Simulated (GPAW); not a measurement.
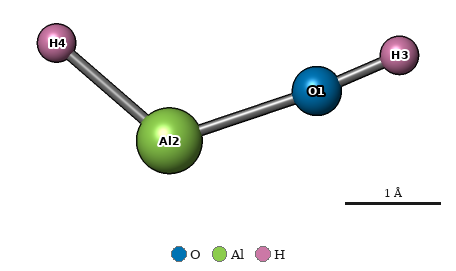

*The structure as given in the input (ball-and-stick view, seen on its broad side; atoms are numbered from 1 in the order of the input). Sticks mark near contacts.*

Bond lengths as drawn: Al–H 1.58 Å, Al–O 1.65 Å and H–O 0.95 Å.

**Property calculation of AlH₂O**

- system: AlH₂O, multiplicity 2, SMILES [OH][AlH]
- method: PBE/real-space grid, UKS, scalar-relativistic datasets (GPAW 26.7.0)

The geometry comes from this level: GFN2-xTB.

### Log
```
__  _  _
 | _ |_)|_||  |
 |__||  | ||/\| - 26.7.0

units:  Angstrom and eV
cores:  1
OpenMP: False

Versions:
  Python: 3.12.14
  ASE:    3.29.0
  Numpy:  2.5.5
  Scipy:  1.18.1
  Libxc:  7.0.0

Input parameters:
  mode=FD(),
  h=0.18,
  maxiter=150,
  occupations=Occupations(name='fermi-dirac', width=0.0, fixmagmom=True),
  symmetry=Symmetry(point_group=False, time_reversal=False),
  xc=XC(name='PBE')

Diagonalizing LCAO Hamiltonian
Converting LCAO to fd mode
        .-----------------------.
       /|                       |
      / |                       |
     /  |                       |
    /   |                       |
   /    |                       |
  /     |                       |
 *      |                       |
 |      |                       |
 |      |        OAl            |
 |      |       HH              |
 |      |                       |
 |      |                       |
 |      .-----------------------.
 |     /                       /
 |    /                       /
 |   /                       /
 |  /                       /
 | /                       /
 |/                       /
 *-----------------------*

Atoms  # Å, Bohr magnetons
|   | symbol |        x |        y |        z |    initial magnetic moments |
|---|--------|----------|----------|----------|-----------------------------|
| 0 |      O | 5.358220 | 5.435410 | 6.116930 | ( 0.0000,  0.0000,  0.5000) |
| 1 |     Al | 5.343450 | 7.035920 | 5.731710 | ( 0.0000,  0.0000,  0.5000) |
| 2 |      H | 5.318450 | 4.500000 | 6.278480 | ( 0.0000,  0.0000,  0.0000) |
| 3 |      H | 4.500000 | 7.567750 | 4.500000 | ( 0.0000,  0.0000,  0.0000) |

Unit cell  # Å
| periodic |        x |         y |         z |   lengths |    angles |
|----------|----------|-----------|-----------|-----------|-----------|
|       no | 9.858220 |  0.000000 |  0.000000 |  9.858220 | 90.000000 |
|       no | 0.000000 | 12.067750 |  0.000000 | 12.067750 | 90.000000 |
|       no | 0.000000 |  0.000000 | 10.778480 | 10.778480 | 90.000000 |

Number of symmetries: 1
Symmetry operations  # r_c * U_cc + t_c -> r_c
|   | kind |            matrix            |
|---|------|------------------------------|
| 0 |  E   |  1, 0, 0,  0, 1, 0,  0, 0, 1 |

BZ-sampling:
  Number of BZ points: 1
  Number of IBZ points: 1

  Monkhorst-Pack size: [1, 1, 1]
  Monkhorst-Pack shift: [0, 0, 0]

K-points  # in reciprocal-cell coordinates
|   |                                coordinates |     weight |
|---|--------------------------------------------|------------|
| 0 | (  0.00000000,   0.00000000,   0.00000000) | 1.00000000 |

Uniform wave function grid shape: (np.int64(55), np.int64(67), np.int64(59))
Spin-components: 2 (collinear spins)
Bands:           10
Projectors:      16
Spin-degeneracy: 1
Datatype:        float64

  Storage: CPU
  Wave functions: 34_786_400 bytes (34_786_400 per core)

Parallelization:
  kpt:    1
  domain: 1
  band:   1

Density:
  Valence electrons: 11.0
  Components: 2
  Grid points: [56 68 60]
  Charge: 0.0  # |e|

Potential:
  Grid points: [56 68 60]

species:
  O:
    name:    Oxygen
    Z:       8.0
    valence: 6
    core:    2
    charge:  0.0  # [|e|]
    file:    O.PBE.gz
    compensation charges:
      type: gauss
      rc: 0.21  # [Å]
      lmax: 2
    cutoffs:
      filter: 1.17  # [Å]
      core: 0.83  # [Å]
    projectors
    | kind |    occ | energy [eV] | rcut [Å] |
    |------|--------|-------------|----------|
    |   2s |  2.000 |     -23.961 |    0.688 |
    |   2p |  4.000 |      -9.029 |    0.598 |
    |    s |        |       3.251 |    0.688 |
    |    p |        |      18.182 |    0.598 |
    |    d |        |       0.000 |    0.619 |

    Using partial waves for O as LCAO basis

  Al:
    name:    Aluminium
    Z:       13.0
    valence: 3
    core:    10
    charge:  0.0  # [|e|]
    file:    Al.PBE.gz
    compensation charges:
      type: gauss
      rc: 0.34  # [Å]
      lmax: 2
    cutoffs:
      filter: 1.91  # [Å]
      core: 2.36  # [Å]
    projectors
    | kind |    occ | energy [eV] | rcut [Å] |
    |------|--------|-------------|----------|
    |   3s |  2.000 |      -7.753 |    1.085 |
    |   3p |  1.000 |      -2.712 |    1.085 |
    |    s |        |      19.459 |    1.085 |
    |    p |        |      24.499 |    1.085 |
    |    d |        |       0.000 |    1.085 |

    Using partial waves for Al as LCAO basis

  H:
    name:    Hydrogen
    Z:       1.0
    valence: 1
    core:    0
    charge:  0.0  # [|e|]
    file:    H.PBE.gz
    compensation charges:
      type: gauss
      rc: 0.15  # [Å]
      lmax: 2
    cutoffs:
      filter: 0.85  # [Å]
      core: 0.53  # [Å]
    projectors
    | kind |    occ | energy [eV] | rcut [Å] |
    |------|--------|-------------|----------|
    |   1s |  1.000 |      -6.494 |    0.476 |
    |    s |        |      20.717 |    0.476 |
    |    p |        |       0.000 |    0.476 |

    Using partial waves for H as LCAO basis

Reference energy: -8669.255891  # eV

eigensolver:
  PPCG
  Converge bands: occupied
  niter=2

density mixing:
  MSR1-Mixer
  Pratt-step length: 0.05
  Maximum mixing coefficient: 0.75
  Old densities: 10
  SVD Regularization: 0.005
  Good broyden scale: 1.0
  Trust region scale: 1.0
  Backstep threshold: 4.0
  History deletion threshold: 6.0
  Fourier metric: weight=20.0, sigma=0.015

occupation numbers:
  Fixed magnetic moment: 1.000
  # Zero width

FastPoissonSolver using
    Stencil: 6*3+1=19 point O(h^6) finite-difference Laplacian
    FFT axes: []
    FST axes: [np.int64(0), np.int64(2), np.int64(1)]

xc functional:
  name: PBE with 2 nearest neighbor stencil
interpolation: tri-quintic # 5. degree polynomial

Initialization done in: 5.256 s

convergence criteria:
- Maximum [total energy] change in last 3 cyles: 0.0005 eV / valence electron
- Maximum integral of absolute [dens]ity change: 0.0001 electrons / valence electron
- Maximum integral of absolute [eigenst]ate change: 4e-08 eV^2 / valence electron
maximum number of iterations: 150

SCF iterations
|iter     |     time |      energy | eigst |  dens |  magmom |
|---------|----------|-------------|-------|-------|---------|
|iter:   1| 00:00:07 |  -18.951871 | +1.01 |       |  +0.9782|
|iter:   2| 00:00:11 |  -18.342476 | -0.05 | -0.43 |  +0.9793|
|iter:   3| 00:00:15 |  -16.502744 | +0.50 | -0.47 |  +0.9907|
|iter:   4| 00:00:20 |  -16.536033 | -0.05 | -0.93 |  +0.9951|
|iter:   5| 00:00:24 |  -16.555796 | -1.06 | -1.20 |  +0.9989|
|iter:   6| 00:00:28 |  -16.559437 | -1.82 | -1.75 |  +0.9999|
|iter:   7| 00:00:32 |  -16.559898c| -2.54 | -2.28 |  +1.0000|
|iter:   8| 00:00:36 |  -16.559953c| -3.27 | -2.85 |  +1.0000|
|iter:   9| 00:00:40 |  -16.559968c| -3.80 | -3.19 |  +1.0000|
|iter:  10| 00:00:44 |  -16.559970c| -4.58 | -3.75 |  +1.0000|
|iter:  11| 00:00:48 |  -16.559970c| -5.25 | -4.31c|  +1.0000|
|iter:  12| 00:00:52 |  -16.559970c| -5.75 | -4.47c|  +1.0000|
|iter:  13| 00:00:56 |  -16.559970c| -6.56 | -4.61c|  +1.0000|
|iter:  14| 00:01:00 |  -16.559970c| -7.11 | -5.08c|  +1.0000|
|iter:  15| 00:01:03 |  -16.559970c| -7.69c| -5.41c|  +1.0000|

Converged in 15 steps
SCF loop duration: 57.798 s (3.853 s/step)
Energy contributions relative to reference atoms: (reference = -8669.255891)

Energy contributions:
  Kinetic:          22.474455
  Coulomb:         -22.315332
  Zero:              0.473186
  External:          0.000000
  Xc:              -17.192279
  Entropy:           0.000000
  Spinorbit:         0.000000
  ----------------------------
  Free energy:     -16.559970
  Extrapolated:    -16.559970

dipole moment: (0.006939, -0.205529, 0.050707)  # |e|*Ang

Total magnetic moment: (0.000000, 0.000000, 1.000000)

Local magnetic moments
|        x |        y |        z |
|----------|----------|----------|
| 0.000000 | 0.000000 | 0.024807 |  # O    0
| 0.000000 | 0.000000 | 0.194745 |  # Al   1
| 0.000000 | 0.000000 | 0.003279 |  # H    2
| 0.000000 | 0.000000 | 0.057066 |  # H    3

Fermi levels: -2.386, -3.591
Eigenvalues  # (at kpt = [0.000, 0.000, 0.000])
| band index |      eig [eV] | occ [0-1] |      eig [eV] | occ [0-1] |
|------------|---------------|-----------|---------------|-----------|
|          0 |       -24.322 |     1.000 |       -24.272 |     1.000 |
|          1 |       -13.384 |     1.000 |       -13.292 |     1.000 |
|          2 |        -8.826 |     1.000 |        -8.413 |     1.000 |
|          3 |        -7.935 |     1.000 |        -7.900 |     1.000 |
|          4 |        -7.808 |     1.000 |        -7.591 |     1.000 |
|          5 |        -4.390 |     1.000 |        -2.791 |     0.000 |
|          6 |        -1.981 |     0.000 |        -1.314 |     0.000 |
|          7 |        -0.741 |     0.000 |        -0.520 |     0.000 |
|          8 |         0.594 |     0.000 |         0.873 |     0.000 |
|          9 |         0.888 |     0.000 |         1.530 |     0.000 |

Gap: 0.811 eV
Transition (v -> c):
  (s=1, k=0, n=5, [0.00, 0.00, 0.00]) -> (s=0, k=0, n=6, [0.00, 0.00, 0.00])
No difference between direct/indirect transitions
vacuum-level: 0.000  # V
Energy: -16.55997 eV

Forces  # eV/Ang
|        x |        y |        z |
|----------|----------|----------|
|  0.01082 | -0.80517 |  0.14456 |  # O    0
|  0.32158 |  1.10290 |  0.17821 |  # Al   1
| -0.02815 | -0.43474 |  0.05759 |  # H    2
| -0.28728 |  0.08388 | -0.39629 |  # H    3

Force computation time: 0.210  # s
Forces (eV/Ang)
O     0.0108   -0.8052    0.1446
Al    0.3216    1.1029    0.1782
H    -0.0282   -0.4347    0.0576
H    -0.2873    0.0839   -0.3963
Dipole: 1.017 D
Moments: [0.025 0.195 0.003 0.057]
```

This output came from the following input.

### Input file (sp.py)
```python
import numpy as np
from ase.io import read
from ase.units import Debye
from gpaw import GPAW

atoms = read('AlH2O.xyz')
atoms.center(vacuum=4.5)
atoms.set_initial_magnetic_moments([0.5, 0.5, 0.0, 0.0])

calc = GPAW(mode='fd',
            maxiter=150,
            symmetry='off',
            h=0.18,
            occupations={'name': 'fermi-dirac', 'width': 0.0, 'fixmagmom': True},
            xc='PBE',
            txt='-')
atoms.calc = calc

energy = atoms.get_potential_energy()
print(f'Energy: {energy:.5f} eV')
forces = atoms.get_forces()
print('Forces (eV/Ang)')
for symbol, f in zip(atoms.symbols, forces):
    print(f'{symbol:2} {f[0]:9.4f} {f[1]:9.4f} {f[2]:9.4f}')
dipole = atoms.get_dipole_moment() / Debye
print(f'Dipole: {np.linalg.norm(dipole):.3f} D')
print('Moments:', atoms.get_magnetic_moments().round(3))
```

### File AlH2O.xyz
```
4

O      0.228190    -0.699360     0.460150
Al     0.213420     0.901150     0.074930
H      0.188420    -1.634770     0.621700
H     -0.630030     1.432980    -1.156780
```

Run as:
```bash
python3 sp.py
```

### Key numbers

| quantity | value |
| --- | --- |
| outcome | converged |
| energy relative to the program's reference atoms | −16.5600 eV |
| largest force | 1.163 eV/Å |
| dipole moment | 1.02 D |
| hardware | 1 thread of Intel Xeon @ 2.70GHz, 189 GiB of memory available, shared host |
| wall time | 65 s |
| peak memory | 0.75 GiB |
